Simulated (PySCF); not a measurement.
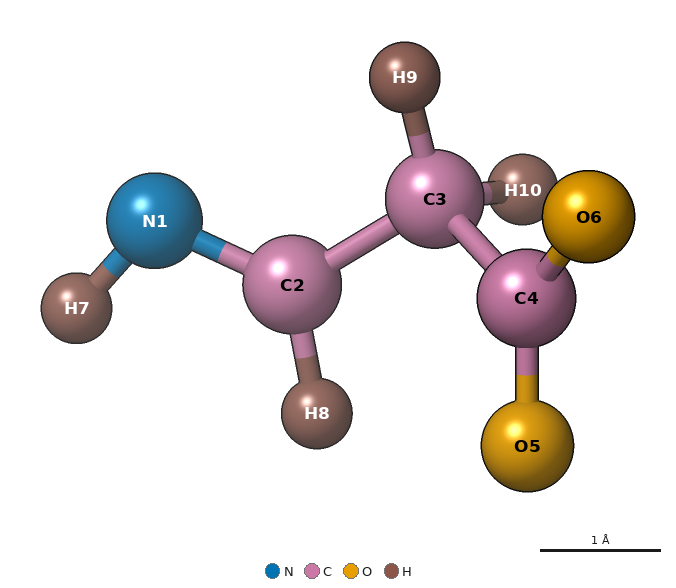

Numbered structure. The species has charge −1 and is a spin singlet. Computed geometry: PBE0-D3(BJ)/def2-SVP optimisation. No frequency run is at hand to confirm it as a minimum.

What are the angles C2–N1–H7, N1–C2–C3, N1–C2–H8, C3–C2–H8, C2–C3–C4, C2–C3–H9, C2–C3–H10, C4–C3–H9, C4–C3–H10, C3–C4–O5, C3–C4–O6, O5–C4–O6?

| angle | degrees |
| --- | --- |
| C2–N1–H7 | 108.3 |
| N1–C2–C3 | 124.7 |
| N1–C2–H8 | 123.5 |
| C3–C2–H8 | 111.7 |
| C2–C3–C4 | 112.0 |
| C2–C3–H9 | 111.6 |
| C2–C3–H10 | 108.3 |
| C4–C3–H9 | 112.0 |
| C4–C3–H10 | 104.0 |
| C3–C4–O5 | 114.2 |
| C3–C4–O6 | 114.9 |
| O5–C4–O6 | 130.9 |

Time and hardware: the PBE0-D3(BJ)/def2-SVP geometry optimisation behind this (10 atoms in its input) took 31 s of wall time on one thread (processor not recorded).
